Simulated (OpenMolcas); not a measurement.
# SnO (tin(ii) oxide) at 6 levels

Wanted: a comparison of 6 runs (HF/ANO-RCC-VDZP, CASSCF(10,10)/ANO-RCC-VDZP, CASSCF(2,2)/ANO-RCC-VDZP, CASSCF(4,4)/ANO-RCC-VDZP, CASSCF(6,6)/ANO-RCC-VDZP, CASSCF(8,8)/ANO-RCC-VDZP) of SnO (tin(ii) oxide). 

Program for the calculation: OpenMolcas 26.06.

### 1 The system as given

The species is SnO (2 atoms), meant as a singlet with charge 0. SMILES: `[O]=[Sn]`. Geometry: relaxed at PBE0-D4/def2-TZVP.

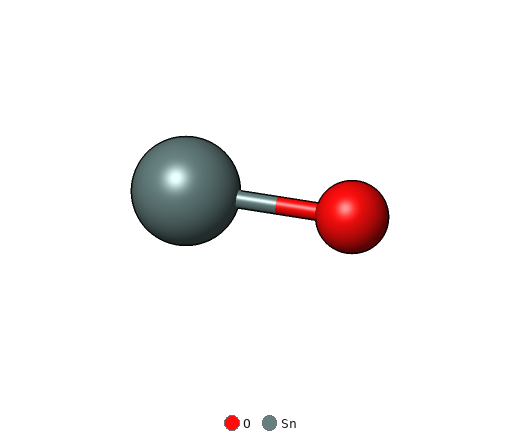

Viewed from a chosen angle; oxygen red, tin teal.

### 2 A single-point energy at HF/ANO-RCC-VDZP (DKH2, RICD fitting) (run 1)

Contents of step1.inp:

```
* OSn Hartree-Fock
&GATEWAY
Coord
2
bohr
O      0.00000000     0.00000000    -0.01337926
Sn     0.00000000     0.00000000     3.42165150
Basis=ANO-RCC-VDZP
Group=NoSym
RICD
&SEWARD
&SCF
PrOrbitals=0
```

Run with:

```console
export MOLCAS_MEM=1860
pymolcas step1.inp > step1.log
```

The program printed:

```text
--- Start Module: gateway ---
[...]
--- Stop Module: gateway /rc=_RC_ALL_IS_WELL_ ---
[...]
--- Start Module: seward ---
[...]
      Basis functions           57
--- Stop Module: seward /rc=_RC_ALL_IS_WELL_ ---
[...]
--- Start Module: scf ---
[...]
       Convergence after  12 Iterations
[...]
::    Total SCF energy                              -6247.3649667904
[...]
      Total spin, S                                     0.0000000000
[...]
      Total electronic charge=   58.000000
      Total            charge=   -0.000000
[...]
      Dipole Moment (debye):
      Origin of the operator (angstrom)=    0.0000    0.0000    1.5967
                   X= -3.1979E-11               Y= -1.6819E-11               Z=  5.6636E+00           Total=  5.6636E+00
      Quadrupole Moment (debye*angstrom):
[...]
--- Stop Module: scf /rc=_RC_ALL_IS_WELL_ ---
[...]
```

Run time: 9.9 s. Hardware: 1 thread of Arm Neoverse V1, shared host; peak memory 0.37 GiB.

### 3 The energy at CASSCF(10,10)/ANO-RCC-VDZP (DKH2, RICD fitting) (run 2)

Contents of step2.input:

```
* OSn CASSCF

&gateway
  coord
  2
  bohr
  O      0.00000000     0.00000000    -0.01337926
  Sn     0.00000000     0.00000000     3.42165150
  basis=ANO-RCC-VDZP
  group=NoSym
  ricd

&seward

&rasscf
  fileorb=$CurrDir/step1.ScfOrb
  spin=1
  nactel=10 0 0
  inactive=24
  ras2=10
  orblisting=Nothing
  orbappear=Compact
```

Run with:

```console
export MOLCAS_MEM=1860
pymolcas step2.input > step2.log
```

The program printed:

```text
--- Start Module: gateway ---
[...]
--- Stop Module: gateway /rc=_RC_ALL_IS_WELL_ ---
[...]
--- Start Module: seward ---
[...]
      Basis functions           57
--- Stop Module: seward /rc=_RC_ALL_IS_WELL_ ---
[...]
--- Start Module: rasscf ---
[...]
      Number of active orbitals                 10
[...]
      Spin quantum number                      0.0
[...]
      Active orbitals                           10
[...]
      Number of CSFs                         19404
[...]
      Number of root(s) required                 1
[...]
      Convergence after 37 iterations
[...]
      printout of CI-coefficients larger than  0.05 for root  1
      energy=   -6247.543781
      conf/sym  1111111111     Coeff  Weight
             1  2222200000  -0.94856 0.89977
            32  2222000200   0.06333 0.00401
            46  222ud0ud00  -0.06781 0.00460
            60  22u2du0d00   0.06887 0.00474
            83  2u22d0u00d   0.05205 0.00271
           104  2220202000   0.10586 0.01121
[...]
      Natural orbitals and occupation numbers for root  1
      sym 1:   1.986886   1.974721   1.936177   1.935040   1.953839   0.065067   0.079543   0.042320   0.013310   0.013097
      ************************************************************************************************************************
      *                                                    Final results                                                     *
[...]
::    RASSCF root number  1 Total energy:  -6247.54378057
[...]
      Total electronic charge=   58.000000
      Total            charge=   -0.000000
[...]
      Dipole Moment (debye):
      Origin of the operator (angstrom)=    0.0000    0.0000    1.5967
                   X=  8.3022E-05               Y=  9.9888E-06               Z=  4.4821E+00           Total=  4.4821E+00
      Quadrupole Moment (debye*angstrom):
[...]
```

Wall time 22 s (1 thread of Arm Neoverse V1, shared host); peak memory 0.37 GiB.

Runs 3 to 4 aren't shown in full; the table further down has their settings and results.

### 4 A single-point energy at CASSCF(6,6)/ANO-RCC-VDZP (DKH2, RICD fitting) (run 5)

Contents of step2.inp:

```
* OSn CASSCF
&gateway
coord
2
bohr
O      0.00000000     0.00000000    -0.01337926
Sn     0.00000000     0.00000000     3.42165150
basis=ANO-RCC-VDZP
group=NoSym
ricd
&seward
&rasscf
fileorb=$CurrDir/step1.ScfOrb
spin=1
nactel=6 0 0
inactive=26
ras2=6
orblisting=Nothing
orbappear=Compact
```

Run with:

```console
export MOLCAS_MEM=1860
pymolcas step2.inp > step2.log
```

The program printed:

```text
--- Start Module: gateway ---
[...]
--- Stop Module: gateway /rc=_RC_ALL_IS_WELL_ ---
[...]
--- Start Module: seward ---
[...]
      Basis functions           57
--- Stop Module: seward /rc=_RC_ALL_IS_WELL_ ---
[...]
--- Start Module: rasscf ---
[...]
      Number of active orbitals                  6
[...]
      Spin quantum number                      0.0
[...]
      Active orbitals                            6
[...]
      Number of CSFs                           175
[...]
      Number of root(s) required                 1
[...]
      Convergence after 14 iterations
[...]
      printout of CI-coefficients larger than  0.05 for root  1
      energy=   -6247.498301
      conf/sym  111111     Coeff  Weight
             1  222000  -0.95855 0.91882
            16  220002   0.07853 0.00617
            21  2ud0ud  -0.08208 0.00674
            26  u2du0d   0.08208 0.00674
            31  202020   0.11616 0.01349
            36  ud2ud0  -0.10184 0.01037
[...]
      Natural orbitals and occupation numbers for root  1
      sym 1:   1.935054   1.935054   1.958433   0.064772   0.064772   0.041915
      ************************************************************************************************************************
      *                                                    Final results                                                     *
[...]
::    RASSCF root number  1 Total energy:  -6247.49830142
[...]
      Total electronic charge=   58.000000
      Total            charge=   -0.000000
[...]
      Dipole Moment (debye):
      Origin of the operator (angstrom)=    0.0000    0.0000    1.5967
                   X= -4.7434E-11               Y= -1.1303E-11               Z=  4.1185E+00           Total=  4.1185E+00
      Quadrupole Moment (debye*angstrom):
[...]
--- Stop Module: rasscf /rc=_RC_ALL_IS_WELL_ ---
[...]
```

Wall time 11 s (1 thread of Arm Neoverse V1, shared host); peak memory 0.37 GiB.

### 5 The energy at CASSCF(8,8)/ANO-RCC-VDZP (DKH2, RICD fitting) (run 6)

Edit step2.input of step 3 so:

```diff
@@ -1,2 +1,2 @@
-* OSn CASSCF
+>>> EXPORT MOLCAS_PRINT=2
 
@@ -17,5 +17,5 @@
   spin=1
-  nactel=10 0 0
-  inactive=24
-  ras2=10
+  nactel=8 0 0
+  inactive=25
+  ras2=8
   orblisting=Nothing
```

Run with:

```console
export MOLCAS_MEM=1860
pymolcas step2.input > step2.log
```

The program printed:

```text
--- Start Module: gateway ---
[...]
--- Stop Module: gateway /rc=_RC_ALL_IS_WELL_ ---
[...]
--- Start Module: seward ---
[...]
      Basis functions           57
--- Stop Module: seward /rc=_RC_ALL_IS_WELL_ ---
[...]
--- Start Module: rasscf ---
[...]
      Number of active orbitals                  8
[...]
      Spin quantum number                      0.0
[...]
      Active orbitals                            8
[...]
      Number of CSFs                          1764
[...]
      Number of root(s) required                 1
[...]
      Convergence after 16 iterations
[...]
      printout of CI-coefficients larger than  0.05 for root  1
      energy=   -6247.511140
      conf/sym  11111111     Coeff  Weight
             1  22220000   0.94890 0.90042
            23  22200020  -0.06890 0.00475
            32  22ud0ud0   0.07264 0.00528
            41  2u2du0d0  -0.07080 0.00501
            54  u22du00d  -0.05361 0.00287
            60  22020200  -0.12020 0.01445
[...]
      Natural orbitals and occupation numbers for root  1
      sym 1:   1.976161   1.931427   1.929655   1.951426   0.083495   0.071512   0.044382   0.011942
      ************************************************************************************************************************
      *                                                    Final results                                                     *
[...]
::    RASSCF root number  1 Total energy:  -6247.51114014
[...]
      Total electronic charge=   58.000000
      Total            charge=   -0.000000
[...]
      Dipole Moment (debye):
      Origin of the operator (angstrom)=    0.0000    0.0000    1.5967
                   X= -1.2025E-09               Y=  7.8665E-09               Z=  4.1478E+00           Total=  4.1478E+00
      Quadrupole Moment (debye*angstrom):
[...]
--- Stop Module: rasscf /rc=_RC_ALL_IS_WELL_ ---
[...]
```

Wall time 12 s (1 thread of Arm Neoverse V1, shared host); peak memory 0.37 GiB.

### 6 Overview of the runs

| run | level | active rule | inactive | number of roots | energy (Eh) | dipole moment (D) of the reference | wall time |
| --- | --- | --- | --- | --- | --- | --- | --- |
| 1 | HF/ANO-RCC-VDZP (DKH2, RICD fitting) | – | – | – | -6247.364967 | 5.66 | 9.9 s |
| 2 | CASSCF(10,10)/ANO-RCC-VDZP (DKH2, RICD fitting) | frontier window | 24 | 1 | -6247.543781 | 4.48 | 22 s |
| 3 | CASSCF(2,2)/ANO-RCC-VDZP (DKH2, RICD fitting) | frontier window | 28 | 1 | -6247.375261 | 5.79 | 11 s |
| 4 | CASSCF(4,4)/ANO-RCC-VDZP (DKH2, RICD fitting) | frontier window | 27 | 1 | -6247.407557 | 4.53 | 12 s |
| 5 | CASSCF(6,6)/ANO-RCC-VDZP (DKH2, RICD fitting) | frontier window | 26 | 1 | -6247.498301 | 4.12 | 11 s |
| 6 | CASSCF(8,8)/ANO-RCC-VDZP (DKH2, RICD fitting) | frontier window | 25 | 1 | -6247.511140 | 4.15 | 12 s |

### 7 Results

| quantity | value |
| --- | --- |
| run 6, CASSCF(8,8)/ANO-RCC-VDZP: total energy | -6247.51114 Eh |
| run 6, CASSCF(8,8)/ANO-RCC-VDZP: dipole moment (CASSCF density) | 4.15 D |

In words: Below the HF energy at the same shape and in the same basis (ANO-RCC-VDZP): CASSCF(10,10) -178.8 mEh; CASSCF(2,2) -10.3 mEh; CASSCF(4,4) -42.6 mEh; CASSCF(6,6) -133.3 mEh; CASSCF(8,8) -146.2 mEh. Active-space methods hold only the correlation inside their space unless a perturbation or CI step follows. The dipole moment runs from 4.12 D (CASSCF(6,6)/ANO-RCC-VDZP) to 5.79 D (CASSCF(2,2)/ANO-RCC-VDZP). All runs together took 78 s, the longest 22 s.
